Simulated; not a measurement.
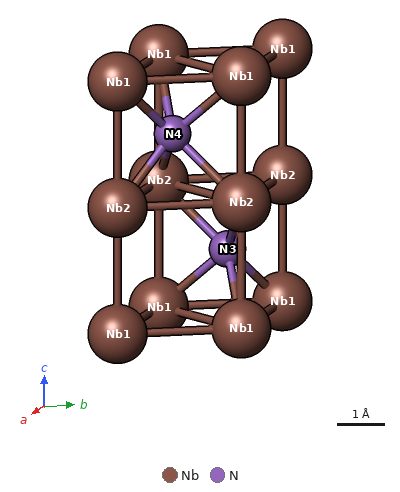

**Figure 1.** The structure as given in the input (ball-and-stick view of the cell of the calculation, seen slightly off an axis; atoms are numbered from 1 in the order of the input). Near neighbours in the crystal (not all of them lie inside the picture): Nb has 6 N at 2.09 Å and 8 Nb at 2.70 to 2.77 Å; N has 6 Nb at 2.09 Å.

**Single-point calculation, with input and output: NbN**

- system: NbN (4 atoms in the cell)
- method: DFT, PBEsol, plane waves, PAW, spin-polarised

Figures and captions count atoms from 1; the log counts them from 0 in places.

## The input
```yaml
crystal:
  lattice:
    - [2.697017593, 0.0, 0.0]
    - [-1.3485087965, 2.33568575, 0.0]
    - [0.0, 0.0, 5.5495558439]
  atoms:
    - { symbol: Nb, position: [0.0, 0.0, 0.0] }
    - { symbol: Nb, position: [0.0, 0.0, 0.5] }
    - { symbol: "N", position: [0.3333333333, 0.6666666667, 0.25] }
    - { symbol: "N", position: [0.6666666667, 0.3333333333, 0.75] }
kpoints:
  mp_grid: { grid: [11, 11, 6] }
scf:
  occupations: { method: fermi_dirac, width: 0.05 }
hamiltonian:
  xc: pbesol
  pseudopotentials: { kind: paw, core: large }
output:
  forces: true
  stress: true
  eigenvalues: true
  write_density: true
  write_potential: true
  elf: true
  volumetric_format: npy
magnetization:
  spin_polarized: true
```

Command:
```bash
dft run input.yaml --threads 1 --pin off --max-ram 3072MiB --backend cpu --events-out ev --progress --plain --runs-dir out
```

## Output
```
Warning: of Nb the run reads no dataset of the core that `hamiltonian.pseudopotentials.core` asks for: this build lists none beside the file that it uses, or the input names that file
band count auto-derived: 25 (N_el = 36.0; filled up to band 18; 22 by the electrons, moments and atoms)
Engine: dft, x86_64-unknown-linux-gnu
Pseudopotentials: kind: paw
Pseudopotential: Nb, paw, valence charge 13, recommended cutoff 420 eV (normal), Nb.paw
Pseudopotential: N, paw, valence charge 5, recommended cutoff 420 eV (normal), N.paw
Functional definition: PBEsol
  exchange = pbesol_x
  correlation = pbesol_c
Crystal: 4 atoms, lattice volume = 34.959 Å³
Basis set: ecut = 420 eV, 673 PW (Γ), exchange–correlation on 40×40×80 points (8 copies of the dense FFT grid, shifted against one another)
Bands: 25, of which v1, the nominal top of the filled ones, is band 18 counted from 1 (17 counted from 0)
Symmetry: 24 space group operations
Space group: P63/mmc (ITA 194), of the structure as read, at distance tolerance 3.3e-5 Å
k-points: 64 of 726
Non-local potential: Nb, projectors of the file, l = 0: 3, l = 1: 2, l = 2: 2, l = 3: 1
Non-local potential: N, projectors of the file, l = 0: 2, l = 1: 2, l = 2: 1
PAW form: soft (Blöchl's): semilocal exchange-correlation on the pseudo side does not see the compensation charge
PAW frozen core: Nb, regenerated for the run's functional, and the local potential with it (the file was generated under x = pbe(κ = 0.804, μ = 0.2195149727645171), c = pbe(β = 0.06672455060314922))
PAW frozen core: N, regenerated for the run's functional, and the local potential with it (the file was generated under x = pbe(κ = 0.804, μ = 0.2195149727645171), c = pbe(β = 0.06672455060314922))
PAW one-centre angular grid: Nb, 590 points (default); XC on 64 Gauss nodes
PAW one-centre angular grid: N, 110 points (default); XC on 64 Gauss nodes
Initial density: superposition of atomic densities (chi_scale 0.1, normalization cell, long waves kept (reshape's long-wave potential 0.00 eV rms))
Initial wavefunctions: pseudopotential atomic-orbital guess
Functional: x = pbesol(κ = 0.804, μ = 0.12345679012345678), c = pbesol(β = 0.046)
SCF iter   1: F=—  HF=-9751.924922 eV  |F-HF|=—  |Δ(HF+E_count)|=         —  Δρ=5.72e-2 (↑5.72e-2 ↓5.72e-2)  dr2=5.08e0  dr2_m=0.00e0  M=0.000 μB ∫|m|=0.000 μB  β_m=0.30  ethr=3.10e-3  ⟨swp⟩=6.0  Hψ=7412  notcnv=0  defer=7
preconditioner: auto → Kerker (q_TF=auto, 2.742 Å⁻¹)  [metal: Δε(μ)=0.024 eV  Ē_g=20.843 eV  σ=0.050 eV  W_gap=0.12  n_scr=10 (ndim 8)  ℏωp=35.5 eV  f_vac=0.000  D(μ)=1.56/eV (n_scr^D=10)]
spin=Collinear: Kerker preconditioning applied to the charge; magnetization (m = ρ↑ − ρ↓) channel mixes plain (no charge-response kernel on spin).
SCF iter   2: F=—  HF=-9750.983971 eV  |F-HF|=—  |Δ(HF+E_count)|=   9.41e-1  Δρ=3.16e-2 (↑3.16e-2 ↓3.16e-2)  dr2=1.38e0  dr2_m=0.00e0  M=0.000 μB ∫|m|=0.000 μB  β_m=0.45  ethr=3.10e-3  ⟨swp⟩=2.1  Hψ=2818  notcnv=0  defer=83
SCF iter   3: F=—  HF=-9749.052482 eV  |F-HF|=—  |Δ(HF+E_count)|=    1.93e0  Δρ=3.70e-2 (↑3.30e-2 ↓3.70e-2)  dr2=7.45e-2  dr2_m=3.52e-1  M=1.854 μB ∫|m|=1.854 μB  ethr=3.10e-3  ⟨swp⟩=2.0  Hψ=2504  notcnv=0  defer=83
Mixer restart at iter 3: flushing history
SCF iter   4: F=—  HF=-9750.433413 eV  |F-HF|=—  |Δ(HF+E_count)|=         —  Δρ=3.19e-2 (↑3.19e-2 ↓2.76e-2)  dr2=7.32e-2  dr2_m=2.40e-1  M=0.303 μB ∫|m|=0.321 μB  β_m=0.45  ethr=2.07e-4  ⟨swp⟩=5.5  Hψ=9786  notcnv=0  defer=176
SCF iter   5: F=—  HF=-9750.555516 eV  |F-HF|=—  |Δ(HF+E_count)|=   1.22e-1  Δρ=1.97e-2 (↑1.97e-2 ↓1.73e-2)  dr2=2.96e-2  dr2_m=9.22e-2  M=0.197 μB ∫|m|=0.218 μB  β_m=0.73  ethr=2.03e-4  ⟨swp⟩=2.0  Hψ=4386  notcnv=0  defer=143
SCF iter   6: F=—  HF=-9750.640613 eV  |F-HF|=—  |Δ(HF+E_count)|=   8.51e-2  Δρ=1.55e-3 (↑1.55e-3 ↓1.26e-3)  dr2=4.15e-4  dr2_m=5.30e-4  M=0.010 μB ∫|m|=0.027 μB  β_m=0.86  ethr=8.23e-5  ⟨swp⟩=2.0  Hψ=5776  notcnv=0  defer=143
Mixer restart at iter 6: flushing history
SCF iter   7: F=—  HF=-9750.641251 eV  |F-HF|=—  |Δ(HF+E_count)|=         —  Δρ=4.40e-4 (↑4.40e-4 ↓4.40e-4)  dr2=2.77e-4  dr2_m=0.00e0  M=0.000 μB ∫|m|=0.000 μB  β_m=0.86  ethr=1.15e-6  ⟨swp⟩=8.4  Hψ=6173  notcnv=0  defer=53
SCF iter   8: F=—  HF=-9750.641207 eV  |F-HF|=—  |Δ(HF+E_count)|=   4.46e-5  Δρ=2.68e-4 (↑2.68e-4 ↓2.68e-4)  dr2=8.85e-5  dr2_m=0.00e0  M=0.000 μB ∫|m|=0.000 μB  β_m=0.71  ethr=7.69e-7  ⟨swp⟩=2.0  Hψ=2664  notcnv=0  defer=52
SCF iter   9: F=—  HF=-9750.641186 eV  |F-HF|=—  |Δ(HF+E_count)|=   2.03e-5  Δρ=4.06e-5 (↑4.06e-5 ↓4.06e-5)  dr2=2.85e-6  dr2_m=0.00e0  M=0.000 μB ∫|m|=0.000 μB  β_m=0.86  ethr=2.46e-7  ⟨swp⟩=2.0  Hψ=2108  notcnv=0  defer=52
SCF iter  10: F=-9750.641186 eV  HF=-9750.641186 eV  |F-HF|=7.70e-9  |Δ(HF+E_count)|=   8.45e-7  Δρ=4.11e-6 (↑4.11e-6 ↓4.11e-6)  dr2=1.75e-8  dr2_m=0.00e0  M=0.000 μB ∫|m|=0.000 μB  ethr=2.78e-10  ⟨swp⟩=10.3  Hψ=10843  notcnv=0
SCF 1 converged in 10 iterations: F = -9750.641186 eV  dr2 = 1.75e-8
  greatest PAW one-centre occupation: 0.998 electrons in one spin orbital (limit 2), on the Nb atom at site 0 (counted from 0), in its partial waves of l = 0
```

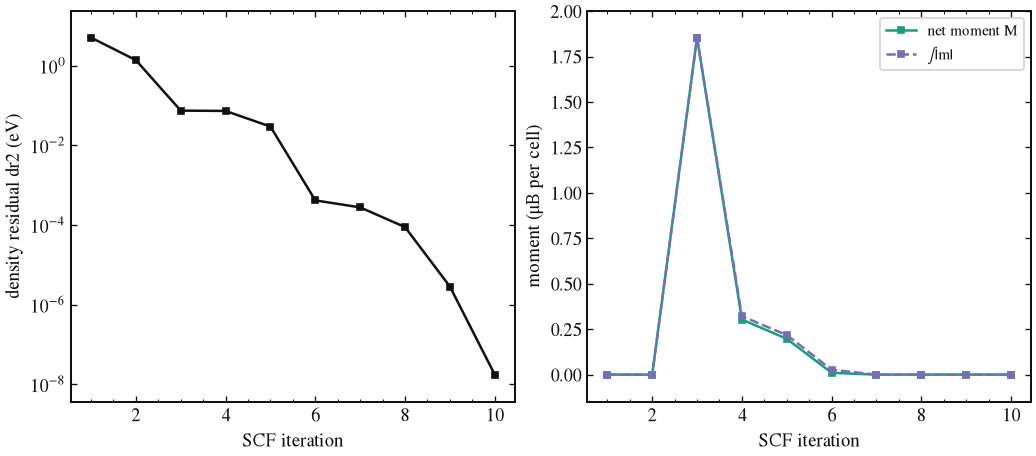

**Figure 2.** Convergence of the self-consistent field: density residual dr2 and magnetic moment against the SCF iteration. The residual falls at every step. The net moment starts and ends at 0.0 μB per cell, with excursions between 0.0 and 1.9 on the way, and ∫|m| falls to zero.

```
SCF converged after 10 iterations
Magnetization: 0.0000 μB (18.0000 up, 18.0000 down)
Absolute magnetization: 0.0000 μB (∫|ρ↑−ρ↓|)
Spin contamination: 0.0000 ħ² per cell (⟨S²⟩ above its minimum at these occupations)
Per-site moments (μB) at R_I (Å): [(0.0, 0.8602858107122717), (0.0, 0.8602858107122715), (0.0, 0.8602858107122717), (0.0, 0.8602858107122715)]
Free energy (F): -9750.641186 eV
Harris-Foulkes:  -9750.641186 eV  (|F-HF|=7.70e-9)
Internal energy: -9750.633667 eV  (E = F + TS)
E sigma→0 (E₀):  -9750.637426 eV
Entropy (-TS):   -0.007519 eV (-1.880 meV/atom)
Fermi energy:    23.934893 eV
--- Per-component energies (eV) ---
  E_band       = 129.374532
  E_kinetic    = 1094.528054
  E_local      = -1195.396519  (includes V_loc(G=0)·N_el)
  E_nonlocal   = 334.813033
  E_hartree    = 375.238261
  E_xc         = -482.346741
  E_vxc        = -596.096591  (∫ρ·V_xc dr)
  E_paw        = -6282.733262  (= ΣΔE_a)
  E_vpaw       = -258.946987  (= ΣTr[D̂ρ^β])
  E_aug_tail   = 0.000215  (compensation charges beyond the density's cutoff)
  E_ewald      = -3595.170325
  E_core_change = 0.433616  (= ΣΔE_core)
  E_smearing   = -0.007519  (= −TS)
  E_closure    = 0.000000  (closes the sum)
  Σ components = -9750.641186   (vs F -9750.641186, Δ=0.00e0)
--- Forces (eV/Å), atoms counted from 1 ---
  atom   1  Nb     0.00000000    -0.00000000     0.00000000
  atom   2  Nb     0.00000000    -0.00000000    -0.00000000
  atom   3  N     -0.00000000    -0.00000000     0.00000000
  atom   4  N      0.00000000     0.00000000    -0.00000000
  max |Σ_I F_I| component: 1.24e-29 eV/Å
--- Stress (GPa, compression-positive) ---
       96.888806       0.000000      -0.000000
        0.000000      96.888806      -0.000000
       -0.000000      -0.000000      95.969366
  P = ⅓ Tr σ = 96.5823 GPa (965.823 kbar)
--- Band table (eV; the first three rows and the last of 128) ---
  k-point 0 ↑: bands = ["-31.2272", "-31.0328", "-8.6908", "-6.8511", "-6.1963", "-6.1963", "-6.0494", "-6.0494", "6.3599", "9.6230", "15.4334", "18.6357", "18.6357", "19.0671", "20.7130", "22.2163", "22.2163", "23.4263", "23.4263", "24.4903", "24.4903", "26.5816", "28.3346", "28.3346", "31.1143"]
  k-point 1 ↑: bands = ["-31.2145", "-31.0462", "-8.5825", "-6.9935", "-6.1866", "-6.1866", "-6.0594", "-6.0594", "6.5665", "9.3604", "15.7143", "18.7661", "18.7661", "18.8071", "21.0097", "21.5395", "21.5395", "24.0916", "24.0916", "24.5826", "24.5826", "25.9380", "28.2653", "28.2653", "30.7735"]
  k-point 2 ↑: bands = ["-31.1795", "-31.0823", "-8.2777", "-7.3650", "-6.1600", "-6.1600", "-6.0866", "-6.0866", "7.1264", "8.7066", "16.4187", "18.1557", "19.1507", "19.1507", "20.5902", "20.5902", "21.8222", "24.5354", "24.8177", "24.8177", "24.8472", "24.8472", "28.3191", "28.3191", "29.9159"]
  k-point 63 ↓: bands = ["-30.6217", "-30.6217", "-8.1485", "-8.1485", "-7.6553", "-7.6553", "-7.0728", "-7.0728", "8.6721", "8.6721", "15.6972", "15.6972", "18.1288", "18.1288", "18.9544", "18.9544", "23.4435", "23.4435", "26.9548", "26.9548", "28.0917", "28.0917", "28.9528", "28.9528", "33.8113"]
```

## File rho_z.tsv
```
# z_ang	rho[e/angstrom^3]	rho_spin[e/angstrom^3]
# format = dft-planar-average/11
# lattice	2.697017593	0.000000000	0.000000000
# lattice	-1.348508797	2.335685750	0.000000000
# lattice	0.000000000	0.000000000	5.549555844
# sites	4
# site	41	0.000000000	0.000000000	0.000000000
# site	41	0.000000000	0.000000000	2.774777922
# site	7	0.000000000	1.557123833	1.387388961
# site	7	1.348508797	0.778561917	4.162166883
0.000000	1.590518e0	0.000000e0
0.138739	1.549178e0	0.000000e0
0.277478	1.415129e0	0.000000e0
0.416217	1.193453e0	0.000000e0
0.554956	9.461813e-1	0.000000e0
0.693694	7.625589e-1	0.000000e0
0.832433	6.966131e-1	0.000000e0
0.971172	7.402969e-1	0.000000e0
1.109911	8.318978e-1	0.000000e0
1.248650	9.034324e-1	0.000000e0
1.387389	9.276778e-1	0.000000e0
1.526128	9.034324e-1	0.000000e0
1.664867	8.318978e-1	0.000000e0
1.803606	7.402969e-1	0.000000e0
1.942345	6.966131e-1	0.000000e0
2.081083	7.625589e-1	0.000000e0
2.219822	9.461813e-1	0.000000e0
2.358561	1.193453e0	0.000000e0
2.497300	1.415129e0	0.000000e0
2.636039	1.549178e0	0.000000e0
2.774778	1.590518e0	0.000000e0
2.913517	1.549178e0	0.000000e0
3.052256	1.415129e0	0.000000e0
3.190995	1.193453e0	0.000000e0
3.329734	9.461813e-1	0.000000e0
3.468472	7.625589e-1	0.000000e0
3.607211	6.966131e-1	0.000000e0
3.745950	7.402969e-1	0.000000e0
3.884689	8.318978e-1	0.000000e0
4.023428	9.034324e-1	0.000000e0
4.162167	9.276778e-1	0.000000e0
4.300906	9.034324e-1	0.000000e0
4.439645	8.318978e-1	0.000000e0
4.578384	7.402969e-1	0.000000e0
4.717122	6.966131e-1	0.000000e0
4.855861	7.625589e-1	0.000000e0
4.994600	9.461813e-1	0.000000e0
5.133339	1.193453e0	0.000000e0
5.272078	1.415129e0	0.000000e0
5.410817	1.549178e0	0.000000e0
```

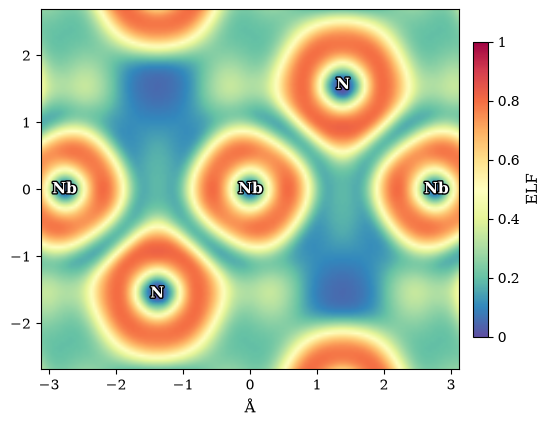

**Figure 3.** ELF on the (110) plane of the conventional cell. Atoms in the plane: Nb and N. Nb–N (2.09 Å): the ELF peaks at about 0.80 in the valence shell of N, 0.6 Å from its nucleus, and drops to about 0.20 between the two atoms (no shared pair; the contact is polar). Nb–Nb (2.77 Å): the ELF is about 0.20 at the midpoint; no shared electron pair. The strong features right at Nb lie inside the PAW spheres (semicore, d or f shells) and say nothing about bonding. The fields are those of the smooth PAW valence density.

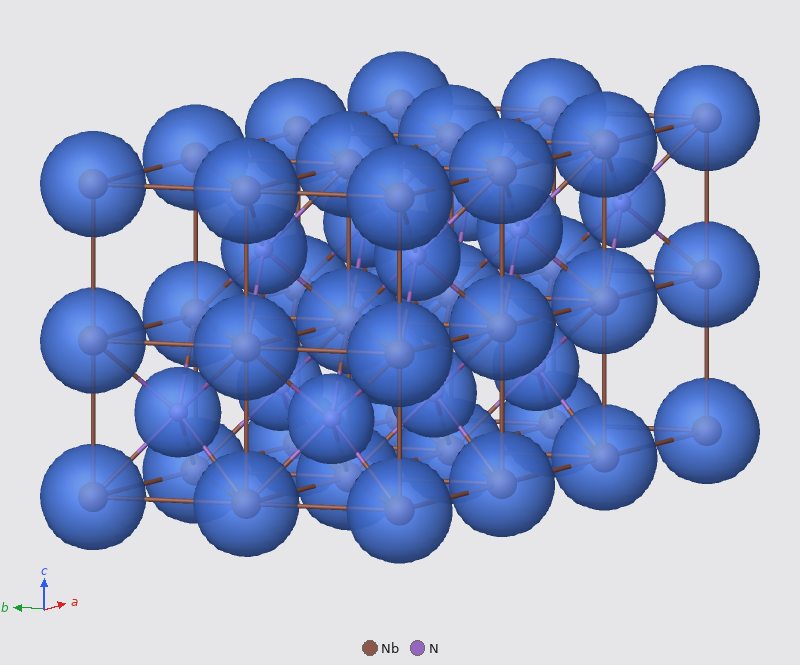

**Figure 4.** Isosurface of the valence electron density at 1 e/Å³ (blue), seen at an oblique angle. Sticks mark near contacts. The outline is the cell set on symmetry axes. At this value the density breaks into separate islands; it holds about 65 % of the electrons treated as valence (semicore included). It is pinched off along the Nb–N (2.09 Å), Nb–Nb (2.70 Å) and Nb–Nb (2.77 Å) contacts. On the grid the lowest density along these lines, outside the cores, is 0.71 e/Å³ (Nb–N, 2.09 Å), 0.37 e/Å³ (Nb–Nb, 2.70 Å) and 0.33 e/Å³ (Nb–Nb, 2.77 Å).

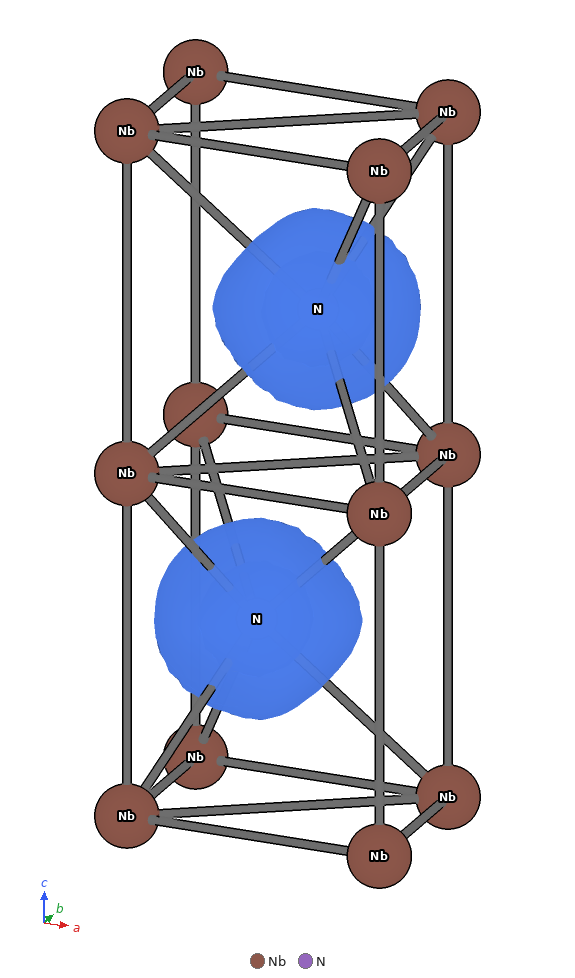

**Figure 5.** Isosurface of the ELF at 0.7 (blue), seen slightly off an axis. Only the valence region is drawn (cores and ρ < 0.01 e/Å³ removed). Sticks mark near contacts. The outline is the cell set on symmetry axes. Values along the shortest contacts: Nb–N (2.09 Å): the ELF peaks at about 0.80 in the valence shell of N, 0.6 Å from its nucleus, and drops to about 0.20 between the two atoms; a polar contact without a shared pair, in a metal. Nb–Nb (2.70 Å): the ELF is about 0.20 at the midpoint; no localised pair between them.

## Summary

| quantity | value |
| --- | --- |
| outcome | converged |
| space group (tolerance 0.01 Å) | P6₃/mmc (194) |
| electrons treated | 36 |
| free energy | −9750.6412 eV |
| Fermi energy | 23.935 eV |
| net moment of the cell | 0.00 μB |
| integrated absolute moment | 0.00 μB |
| pressure | 96.58 GPa |
| largest force (length of the vector) | under 0.001 eV/Å |
| hardware | 1 thread of Intel Xeon (Granite Rapids), 64 GiB of memory available, shared host |
| wall time | 3.6 s |
| peak memory | 0.42 GiB |

Settings chosen away from the usual ones: magnetization = {"spin_polarized": true}, hamiltonian.xc = "pbesol". Notes on the run: spin is on but no starting moments are given; the state was not tested for a lower one. The cell is under a pressure of 97 GPa at this level, so it is not at its equilibrium volume.
